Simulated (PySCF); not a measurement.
# C2H7NOSSi: the cost of one run

Programs: PySCF 2.14.0, with density-fitted response routines of our own. Each step states its level of theory. These are calculated values for one molecule in the gas phase, unless marked as measured. Atoms are numbered from 0 throughout.

## Step 1: Starting geometry

13 atoms, charge 0, multiplicity 1; geometry from: GFN2-xTB. The atoms were then displaced at random by about 0.01 Å, so the start is not that level's minimum.

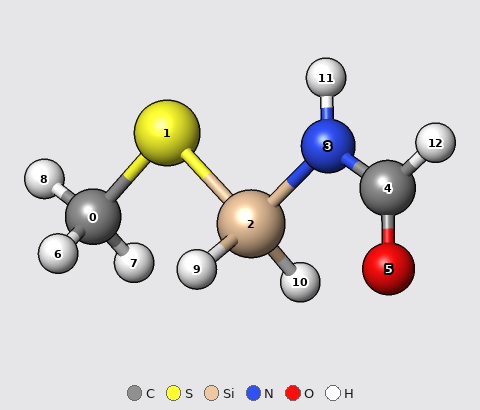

As it starts; carbon grey, sulfur yellow, silicon light orange, nitrogen blue, oxygen red, hydrogen white, atoms numbered.

## Step 2: Optimising the geometry at PBE0-D3(BJ)/def2-SVP

The job: settings as JSON, then the geometry in Å.

```
{"job": {"xc": "PBE0", "basis": "def2-SVP", "d3": "d3bj", "grid": 1, "shake": 0.01, "kind": "geom"}, "charge": 0, "multiplicity": 1}
C     -2.689740     0.064060     0.472740
S     -1.133670     0.528380     1.239730
Si     0.159270    -0.141530    -0.321050
N      1.773850     0.260300     0.358960
C      2.754190    -0.080450    -0.453800
O      2.553270    -0.585800    -1.517510
H     -2.729640    -0.982130     0.292380
H     -2.805390     0.635210    -0.470520
H     -3.497290     0.380530     1.179160
H      0.040550    -1.582800    -0.466850
H     -0.074340     0.631690    -1.513170
H      1.917540     0.690360     1.262800
H      3.737230     0.165290    -0.073210
```

On the command line:

```sh
$ OMP_NUM_THREADS=1 python probes_run.py task.json out
```

One launch serves the whole session: the jobs run in the order shown.

**Question.** How long does this first job take on 1 thread of Arm Neoverse N1, shared host, and how much memory does it need?

About 75 s, with a peak of 0.53 GiB.
